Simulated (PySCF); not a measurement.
**CH₈N₄Si₃: a tour of settings**

Aim: see how CH₈N₄Si₃ (`N#C[SiH]1N[SiH2]N[SiH2]N1`) answers to the choice of functional, basis, grid and SCF options.

Computed with PySCF 2.14.0, with density-fitted response routines of our own, on a single molecule in the gas phase. Atoms count from 0, in the outputs and in this text.

### 1 Starting geometry

16 atoms, charge 0, multiplicity 1; geometry from: GFN2-xTB.

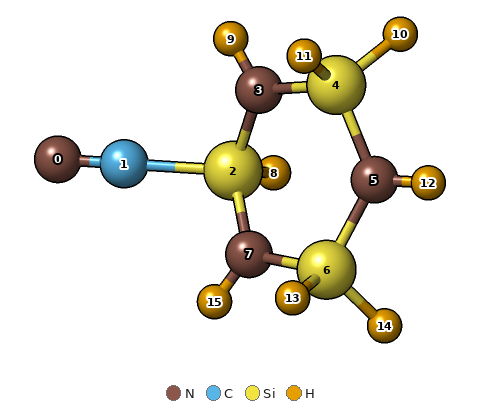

As it starts; nitrogen brown, carbon blue, silicon yellow, hydrogen amber, atoms numbered.

### 2 Shielding tensors: PBE0/pcSseg-1

What the job is given:

```
{"job": {"kind": "nmr", "xc": "PBE0", "basis": "pcSseg-1"}, "charge": 0, "multiplicity": 1}
N      0.678832    -3.429319     2.280118
C      0.530336    -2.661637     1.443663
Si     0.291709    -1.454381     0.033985
N     -1.267824    -0.752824     0.227776
Si    -1.756250     0.824092    -0.289949
N     -0.324631     1.600945    -0.865084
Si     1.307845     1.427963    -0.327263
N      1.457291    -0.203549     0.229156
H      0.441440    -2.197338    -1.226970
H     -2.000364    -1.343299     0.581823
H     -2.677090     0.744758    -1.431116
H     -2.362711     1.508723     0.859636
H     -0.493668     2.422802    -1.419279
H      1.644024     2.311939     0.797195
H      2.164229     1.672492    -1.495117
H      2.359232    -0.462425     0.590015
```

Method: GIAO PBE0/pcSseg-1 NMR shielding, non-relativistic, gas phase.

The run is started by

```console
OMP_NUM_THREADS=1 python probes_run.py task.json out
```

One launch serves the whole session: the jobs run in the order shown.

Standard output:

```text
coarse grid: 15168 points
cycle   1  E = -1129.6758750746  dE =  9.774e-01  |g| = 7.622e-01  |ddm| = 3.907e+00
cycle   2  E = -1129.5081356186  dE =  1.677e-01  |g| = 1.160e+00  |ddm| = 1.410e+00
cycle   3  E = -1129.7867336579  dE = -2.786e-01  |g| = 2.305e-01  |ddm| = 9.162e-01
cycle   4  E = -1129.7965832938  dE = -9.850e-03  |g| = 8.138e-02  |ddm| = 1.560e-01
cycle   5  E = -1129.7980130250  dE = -1.430e-03  |g| = 1.381e-02  |ddm| = 6.907e-02
cycle   6  E = -1129.7980565575  dE = -4.353e-05  |g| = 1.944e-03  |ddm| = 1.427e-02
cycle   7  E = -1129.7980575370  dE = -9.794e-07  |g| = 4.480e-04  |ddm| = 2.524e-03
final grid: 133936 points
cycle   8  E = -1129.8334410695  dE = -1.743e-05  |g| = 7.895e-03  |ddm| = 1.839e-02
cycle   9  E = -1129.8334283671  dE =  1.270e-05  |g| = 1.116e-02  |ddm| = 1.492e-02
cycle  10  E = -1129.8334537373  dE = -2.537e-05  |g| = 1.139e-03  |ddm| = 8.676e-03
cycle  11  E = -1129.8334539433  dE = -2.060e-07  |g| = 6.297e-04  |ddm| = 9.269e-04
cycle  12  E = -1129.8334540256  dE = -8.230e-08  |g| = 1.105e-04  |ddm| = 3.994e-04
cycle  13  E = -1129.8334540284  dE = -2.839e-09  |g| = 1.629e-05  |ddm| = 9.673e-05
cycle  14  E = -1129.8334540285  dE = -4.866e-11  |g| = 3.305e-06  |ddm| = 1.882e-05
converged SCF energy = -1129.8334540285

GIAO shielding tensors (ppm)
atom      isotropic    diamagn.    paramagn.     s11        s22        s33       span
  0 N      -84.114     337.880    -421.994   -284.083   -266.649    298.388    582.471
  1 C       60.172     262.784    -202.612    -55.949    -52.756    289.221    345.170
  2 Si     404.418     880.090    -475.672    361.830    408.530    442.894     81.064
  3 N      243.458     326.874     -83.415    207.932    238.534    283.909     75.976
  4 Si     382.774     880.178    -497.404    358.637    373.755    415.930     57.294
  5 N      253.048     324.867     -71.819    218.026    238.908    302.210     84.184
  6 Si     382.704     880.159    -497.456    358.693    373.402    416.016     57.323
  7 N      243.718     326.841     -83.123    208.065    239.163    283.925     75.860
  8 H       26.080      28.258      -2.179     23.220     23.461     31.559      8.339
  9 H       31.724      31.417       0.307     23.320     27.950     43.903     20.582
 10 H       26.228      28.612      -2.384     22.644     23.876     32.164      9.520
 11 H       26.066      29.110      -3.045     22.603     23.828     31.766      9.163
 12 H       32.183      30.313       1.870     23.830     27.620     45.100     21.269
 13 H       26.075      29.068      -2.993     22.599     23.829     31.797      9.198
 14 H       26.213      28.602      -2.389     22.630     23.865     32.143      9.513
 15 H       31.693      31.415       0.279     23.306     27.915     43.859     20.553
```

Wall time 29 s (1 thread of Arm Neoverse V2, shared host); peak memory 0.9 GiB.

Shifts follow as δ = σ(reference) − σ, with reference shieldings (ppm) from runs at the same level and on the same kind of geometry: 1H TMS 31.72, 13C TMS 186.9, 29Si TMS 349.2, 15N NH3 267.7. The references are single molecules in the gas phase, so shifts against H2O, NH3, PH3, H3PO4 or CFCl3 are not on the usual liquid scales and can be off by tens of ppm. Atoms listed in one row are averaged.

```csv
atoms,environment,σ (ppm),δ (ppm),δ scaled to CDCl3
C1,nitrile carbon,60.2,126.8,121.8
"H11, H13","hydrogen on a silicon bonded to 2 N, in a 6-membered ring",26.07,5.65,–
H8,"hydrogen on a silicon bonded to C, 2 N, in a 6-membered ring",26.08,5.64,–
"H10, H14","hydrogen on a silicon bonded to 2 N, in a 6-membered ring",26.22,5.50,–
"H9, H15","hydrogen on a nitrogen bonded to 2 Si, in a 6-membered ring",31.71,0.01,–
H12,"hydrogen on a nitrogen bonded to 2 Si, in a 6-membered ring",32.18,-0.47,–
N0,nitrile nitrogen,-84.1,351.8,–
"N3, N7","nitrogen bonded to 2 Si, H, in a 6-membered ring",243.6,24.1,–
N5,"nitrogen bonded to 2 Si, H, in a 6-membered ring",253.0,14.7,–
"Si4, Si6","silicon bonded to 2 N, 2 H, in a 6-membered ring",382.7,-33.6,–
Si2,"silicon bonded to C, 2 N, H, in a 6-membered ring",404.4,-55.3,–
```

The scaled column applies a straight-line fit of computed shieldings to shifts measured in CDCl3 (root-mean-square error 0.16 ppm for H, 1.9 ppm for C).

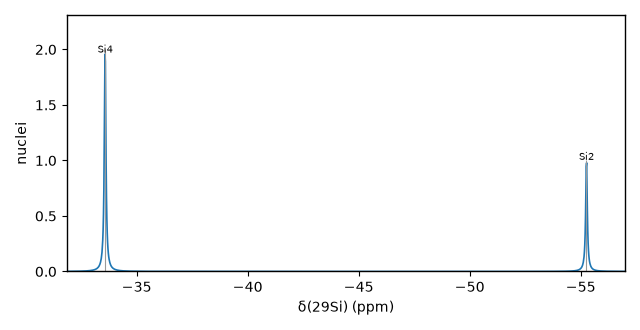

29Si lines at the computed shifts, without couplings. Lines are broadened to a width of 0.09 ppm (Lorentzian).

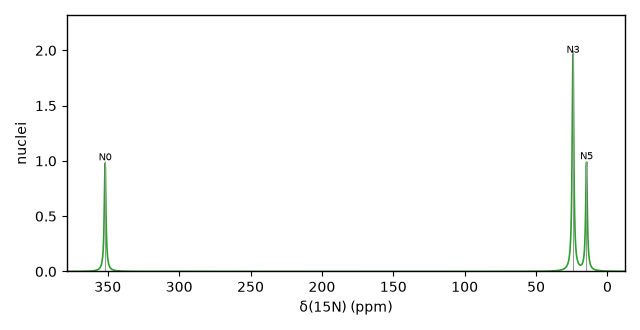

15N lines at the computed shifts, without couplings. Lines are broadened to a width of 1 ppm (Lorentzian).

The run also stored atomic charges by several schemes (e):

```
   atoms  Mulliken    IAO  Hirshfeld  ESP fit
      N0     -0.21  -0.20      -0.20    -0.40
      C1     -0.22  -0.17      -0.03     0.21
     Si2      1.09   1.16       0.46     0.54
  N3, N7     -0.85  -0.96      -0.33    -0.73
Si4, Si6      0.90   1.04       0.41     0.75
      N5     -0.86  -0.96      -0.33    -0.72
```

Mulliken charges:

N0 -0.21; C1 -0.22; Si2 1.09; N3 -0.85; Si4 0.90; N5 -0.86; Si6 0.90; N7 -0.85; H8 -0.10; H9 0.23; H10 -0.13; H11 -0.12; H12 0.22; H13 -0.12; H14 -0.12; H15 0.23

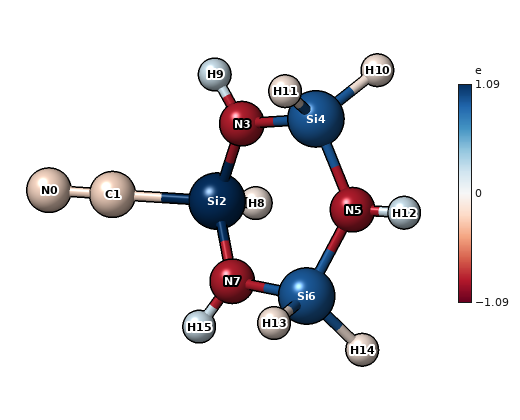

Mulliken charges, as colours on the atoms.

Mayer bond orders: N0–C1 2.93, C1–Si2 0.78, Si2–N3 0.98, N3–Si4 0.93, Si4–N5 0.95, N5–Si6 0.95, Si6–N7 0.93, N7–Si2 0.98.

Ring of atoms Si2, N3, Si4, N5, Si6, N7: NICS(0) -3.1, NICS(1) -1.1, NICS(1)zz 3.9 ppm (means of both faces). The ring holds saturated atoms, so no π current runs round it: these values come from its σ bonds, any local π bonds and neighbouring rings, and say nothing of aromaticity.

### 3 Ultraviolet spectrum: PBE0/def2-SVPD

Same as in step 2 but for these lines:

```diff
@@ -1,2 +1,2 @@
-{"job": {"kind": "nmr", "xc": "PBE0", "basis": "pcSseg-1"}, "charge": 0, "multiplicity": 1}
+{"job": {"kind": "uv", "xc": "PBE0", "basis": "def2-SVPD", "nstates": 6, "ntriplets": 2}, "charge": 0, "multiplicity": 1}
 N      0.678832    -3.429319     2.280118
```

With the program's defaults for keys left out, this is: TDDFT PBE0/def2-SVPD, vertical, gas phase, core orbitals frozen in the response.

Standard output:

```text
coarse grid: 15168 points
cycle   1  E = -1129.2018745418  dE =  9.314e-01  |g| = 7.305e-01  |ddm| = 5.711e+00
cycle   2  E = -1129.0274729374  dE =  1.744e-01  |g| = 1.137e+00  |ddm| = 2.215e+00
cycle   3  E = -1129.3091674901  dE = -2.817e-01  |g| = 2.147e-01  |ddm| = 1.487e+00
cycle   4  E = -1129.3175991352  dE = -8.432e-03  |g| = 8.727e-02  |ddm| = 2.455e-01
cycle   5  E = -1129.3193041844  dE = -1.705e-03  |g| = 1.310e-02  |ddm| = 1.151e-01
cycle   6  E = -1129.3193524236  dE = -4.824e-05  |g| = 2.207e-03  |ddm| = 2.389e-02
cycle   7  E = -1129.3193537310  dE = -1.307e-06  |g| = 5.833e-04  |ddm| = 6.315e-03
final grid: 133936 points
cycle   8  E = -1129.4453120839  dE = -1.461e-05  |g| = 7.673e-03  |ddm| = 8.470e-02
cycle   9  E = -1129.4452976180  dE =  1.447e-05  |g| = 1.122e-02  |ddm| = 1.981e-02
cycle  10  E = -1129.4453249668  dE = -2.735e-05  |g| = 9.803e-04  |ddm| = 1.318e-02
cycle  11  E = -1129.4453251568  dE = -1.900e-07  |g| = 4.250e-04  |ddm| = 1.340e-03
cycle  12  E = -1129.4453251956  dE = -3.877e-08  |g| = 9.723e-05  |ddm| = 5.467e-04
cycle  13  E = -1129.4453251980  dE = -2.371e-09  |g| = 1.049e-05  |ddm| = 1.658e-04
cycle  14  E = -1129.4453251980  dE = -3.092e-11  |g| = 3.604e-06  |ddm| = 3.576e-05
converged SCF energy = -1129.4453251980

Static polarisability (au): isotropic 105.390, principal 89.425 104.180 122.566

Singlet excitations
state   eV       nm        f      main configurations
  1   5.9747    207.5   0.00192   H->L 0.69, H-2->L 0.14, H-1->L 0.10
  2   5.9844    207.2   0.01047   H-1->L 0.84, H->L 0.08
  3   6.2930    197.0   0.00278   H->L+2 0.73, H->L+1 0.14
  4   6.2977    196.9   0.00253   H->L+1 0.42, H-1->L+1 0.29, H->L+2 0.17
  5   6.3078    196.6   0.00417   H-1->L+1 0.60, H->L+1 0.25
  6   6.4297    192.8   0.00547   H-2->L 0.80, H->L 0.14

Triplet excitations (Tamm-Dancoff, eV): 5.7318 5.7549
```

Wall time 44 s (1 thread of Arm Neoverse V2, shared host); peak memory 0.98 GiB.

The orbitals next to the gap, with their largest atomic shares:

```csv
orbital,eV,atoms
HOMO−3,-9.84,"N0 43 %, C1 34 %, Si2 7 %"
HOMO−2,-8.17,"N5 27 %, N7 21 %, N3 19 %"
HOMO−1,-7.83,"N3 32 %, N7 30 %, Si6 6 %"
HOMO,-7.69,"N5 29 %, Si4 11 %, Si6 10 %"
LUMO,-0.64,"C1 24 %, N0 24 %, Si2 20 %"
LUMO+1,-0.32,"Si2 22 %, C1 22 %, N0 22 %"
LUMO+2,-0.08,"Si6 20 %, Si4 20 %, H12 12 %"
```

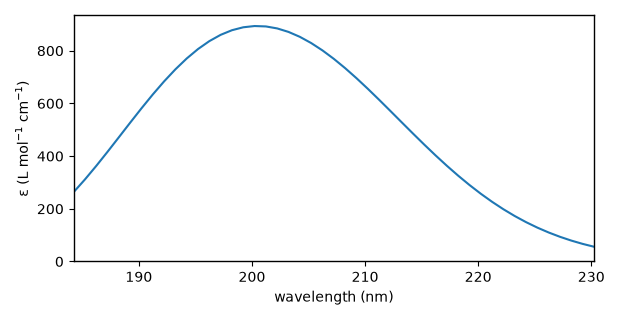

Absorption spectrum: each of the 6 states is a Gaussian band of 0.4 eV half-width at 1/e. Beyond the last state computed it falls off for lack of states.

Ground-state properties from the same run:

```
           property  computed
  dipole moment (D)      3.95
polarisability (Å³)     15.62
 HOMO–LUMO gap (eV)      7.05
      −ε(HOMO) (eV)      7.69
```

### 4 Indirect couplings: PBE0/LANL2DZ

Same as in step 3 but for these lines:

```diff
@@ -1,2 +1,2 @@
-{"job": {"kind": "uv", "xc": "PBE0", "basis": "def2-SVPD", "nstates": 6, "ntriplets": 2}, "charge": 0, "multiplicity": 1}
+{"job": {"kind": "j", "xc": "PBE0", "basis": "LANL2DZ", "scf": {"max_cycle": 64}}, "charge": 0, "multiplicity": 1}
 N      0.678832    -3.429319     2.280118
```

Method: PBE0/LANL2DZ indirect spin-spin coupling, non-relativistic, gas phase.

Standard output:

```text
final grid: 133936 points
cycle   1  E = -273.0281349076  dE = -3.525e+00  |g| = 9.827e-01  |ddm| = 4.875e+00
cycle   2  E = -272.7677669541  dE =  2.604e-01  |g| = 1.503e+00  |ddm| = 2.469e+00
cycle   3  E = -273.2793218540  dE = -5.116e-01  |g| = 4.241e-01  |ddm| = 1.536e+00
cycle   4  E = -273.3182848121  dE = -3.896e-02  |g| = 1.052e-01  |ddm| = 3.645e-01
cycle   5  E = -273.3209103545  dE = -2.626e-03  |g| = 2.002e-02  |ddm| = 1.340e-01
cycle   6  E = -273.3210241989  dE = -1.138e-04  |g| = 2.590e-03  |ddm| = 2.834e-02
cycle   7  E = -273.3210264557  dE = -2.257e-06  |g| = 7.348e-04  |ddm| = 4.695e-03
cycle   8  E = -273.3210265682  dE = -1.125e-07  |g| = 3.735e-04  |ddm| = 1.019e-03
cycle   9  E = -273.3210265991  dE = -3.087e-08  |g| = 7.968e-05  |ddm| = 3.405e-04
cycle  10  E = -273.3210266006  dE = -1.539e-09  |g| = 9.405e-06  |ddm| = 8.930e-05
cycle  11  E = -273.3210266006  dE = -2.490e-11  |g| = 1.357e-06  |ddm| = 1.370e-05
converged SCF energy = -273.3210266006

Indirect spin-spin couplings (Hz)
  i      j    bonds     total        FC       PSO       DSO        SD
  0 N    1 C    1    -17.352   -14.191     2.553    -0.012    -5.702
  0 N    2 Si   2      0.119    -0.000     0.134    -0.028     0.013
  0 N    3 N    3      0.282     0.344    -0.040    -0.007    -0.016
  0 N    7 N    3      0.282     0.344    -0.039    -0.007    -0.016
  0 N    8 H    3     -1.258    -1.250    -0.112     0.090     0.014
  0 N    9 H    4      0.155     0.047     0.090     0.034    -0.015
  0 N   15 H    4      0.153     0.047     0.087     0.034    -0.014
  1 C    2 Si   1     -0.160    -0.000     0.064    -0.146    -0.079
  1 C    3 N    2     -1.592    -1.586     0.022    -0.025    -0.003
  1 C    4 Si   3     -0.003     0.000    -0.007     0.008    -0.003
  1 C    6 Si   3     -0.003     0.000    -0.008     0.008    -0.003
  1 C    7 N    2     -1.583    -1.575     0.021    -0.025    -0.003
  1 C    8 H    2     22.137    21.937    -0.014     0.213         -
  1 C    9 H    3      1.789     1.595    -0.006     0.200         -
  1 C   10 H    4      0.996     1.006     0.036    -0.046         -
  1 C   11 H    4     -0.376    -0.381     0.016    -0.011         -
  1 C   13 H    4     -0.351    -0.355     0.018    -0.014         -
  1 C   14 H    4      0.919     0.928     0.035    -0.045         -
  1 C   15 H    3      1.836     1.642    -0.006     0.199         -
  2 Si   3 N    1      0.042     0.000    -0.007     0.048     0.002
  2 Si   4 Si   2     -0.009     0.000    -0.001    -0.007    -0.001
  2 Si   5 N    3      0.011    -0.000     0.007     0.007    -0.002
  2 Si   6 Si   2     -0.009     0.000    -0.001    -0.007    -0.001
  2 Si   7 N    1      0.043     0.000    -0.007     0.048     0.002
  2 Si   8 H    1     -0.347    -0.001     0.162    -0.451    -0.057
  2 Si   9 H    2      0.183     0.000    -0.048     0.248    -0.017
  2 Si  10 H    3      0.040     0.000    -0.020     0.059     0.000
  2 Si  11 H    3      0.060    -0.000    -0.032     0.092    -0.000
  2 Si  12 H    4      0.180    -0.000    -0.066     0.241     0.005
  2 Si  13 H    3      0.061    -0.000    -0.033     0.094    -0.000
  2 Si  14 H    3      0.037     0.000    -0.018     0.055     0.000
  2 Si  15 H    2      0.184     0.000    -0.048     0.249    -0.017
  3 N    4 Si   1      0.056     0.000     0.007     0.042     0.008
  3 N    5 N    2      1.777     1.816    -0.049     0.006     0.005
  3 N    6 Si   3      0.004    -0.000     0.006     0.001    -0.003
  3 N    7 N    2      2.255     2.255    -0.009     0.006     0.003
  3 N    8 H    2     -6.615    -6.586    -0.022    -0.034     0.026
  3 N    9 H    1    -80.177   -76.520    -2.816    -0.305    -0.535
  3 N   10 H    2     -1.928    -1.873    -0.047    -0.026     0.018
  3 N   11 H    2     -6.337    -6.296    -0.030    -0.031     0.020
  3 N   12 H    3     -3.171    -3.275    -0.039     0.141     0.002
  3 N   15 H    3     -2.130    -2.215    -0.046     0.133    -0.002
  4 Si   5 N    1      0.050     0.000     0.002     0.041     0.007
  4 Si   6 Si   2     -0.015     0.000     0.000    -0.015    -0.001
  4 Si   7 N    3      0.004    -0.000     0.006     0.001    -0.003
  4 Si   8 H    3      0.035     0.000    -0.016     0.050     0.001
  4 Si   9 H    2      0.186     0.000    -0.060     0.266    -0.020
  4 Si  10 H    1     -0.257    -0.001     0.164    -0.375    -0.044
  4 Si  11 H    1     -0.260    -0.001     0.165    -0.376    -0.048
  4 Si  12 H    2      0.188     0.000    -0.053     0.263    -0.023
  4 Si  13 H    3      0.041     0.000    -0.011     0.051     0.001
  4 Si  14 H    3      0.085    -0.000    -0.040     0.127    -0.002
  4 Si  15 H    4      0.191    -0.000    -0.071     0.258     0.004
  5 N    6 Si   1      0.050     0.000     0.002     0.041     0.007
  5 N    7 N    2      1.797     1.837    -0.051     0.006     0.005
  5 N    9 H    3     -3.891    -4.009    -0.030     0.145     0.003
  5 N   10 H    2     -4.205    -4.199    -0.004    -0.026     0.024
  5 N   11 H    2     -2.394    -2.339    -0.052    -0.021     0.018
  5 N   12 H    1    -78.096   -74.323    -2.943    -0.289    -0.541
  5 N   13 H    2     -2.296    -2.240    -0.052    -0.021     0.018
  5 N   14 H    2     -4.475    -4.468    -0.005    -0.026     0.024
  5 N   15 H    3     -3.884    -4.002    -0.030     0.145     0.003
  6 Si   7 N    1      0.056     0.000     0.006     0.042     0.008
  6 Si   8 H    3      0.033     0.000    -0.015     0.047     0.001
  6 Si   9 H    4      0.192    -0.000    -0.071     0.259     0.004
  6 Si  10 H    3      0.086    -0.000    -0.040     0.128    -0.002
  6 Si  11 H    3      0.041     0.000    -0.010     0.050     0.001
  6 Si  12 H    2      0.188     0.000    -0.053     0.263    -0.023
  6 Si  13 H    1     -0.260    -0.001     0.164    -0.375    -0.048
  6 Si  14 H    1     -0.257    -0.001     0.164    -0.375    -0.045
  6 Si  15 H    2      0.187     0.000    -0.060     0.267    -0.020
  7 N    8 H    2     -6.478    -6.449    -0.021    -0.034     0.026
  7 N    9 H    3     -2.174    -2.260    -0.045     0.133    -0.002
  7 N   12 H    3     -3.265    -3.371    -0.038     0.141     0.002
  7 N   13 H    2     -6.275    -6.237    -0.028    -0.031     0.020
  7 N   14 H    2     -1.894    -1.839    -0.048    -0.026     0.018
  7 N   15 H    1    -80.372   -76.721    -2.810    -0.305    -0.536
  8 H    9 H    3     -1.578    -1.089     0.216    -0.705         -
  8 H   11 H    4      1.174     1.487     0.231    -0.544         -
  8 H   12 H    5     -0.516     0.061     0.235    -0.811         -
  8 H   13 H    4      1.055     1.367     0.229    -0.541         -
  8 H   14 H    4      0.168     0.218     0.002    -0.052         -
  8 H   15 H    3     -1.572    -1.076     0.217    -0.714         -
  9 H   10 H    3     -0.449    -0.150     0.104    -0.404         -
  9 H   11 H    3     -0.460    -0.231     0.068    -0.296         -
  9 H   12 H    4      0.592     1.823     0.505    -1.736         -
  9 H   13 H    5     -0.559     0.068     0.267    -0.894         -
  9 H   14 H    5     -0.613     0.079     0.322    -1.014         -
  9 H   15 H    4      0.325     1.483     0.482    -1.640         -
 10 H   11 H    2     26.830    26.815     0.090    -0.075         -
 10 H   12 H    3      1.746     1.841    -0.028    -0.068         -
 10 H   13 H    4      0.245     0.573     0.198    -0.526         -
 10 H   14 H    4     -0.274     0.001     0.150    -0.425         -
 10 H   15 H    5     -0.613     0.080     0.323    -1.017         -
 11 H   12 H    3     -1.596    -1.133     0.173    -0.635         -
 11 H   13 H    4      0.672     0.703    -0.044     0.012         -
 11 H   14 H    4      0.252     0.580     0.199    -0.528         -
 11 H   15 H    5     -0.561     0.059     0.262    -0.882         -
 12 H   13 H    3     -1.577    -1.124     0.169    -0.622         -
 12 H   14 H    3      1.548     1.655    -0.020    -0.087         -
 12 H   15 H    4      0.615     1.849     0.506    -1.740         -
 13 H   14 H    2     26.909    26.894     0.091    -0.076         -
 13 H   15 H    3     -0.299    -0.087     0.058    -0.269         -
 14 H   15 H    3     -0.622    -0.305     0.112    -0.429         -
```

Run time: 20 s. Hardware: 1 thread of Arm Neoverse V2, shared host; peak memory 0.6 GiB.

A normal end doesn't make this result sound: the basis LANL2DZ leaves the core to a potential or lacks core functions, which properties at the nuclei need. Its HOMO lies at -7.33 eV, against -7.68 eV in step 2 (PBE0/pcSseg-1), a different level, so the two don't compare directly.

(Part 1 of 2 ends here.)
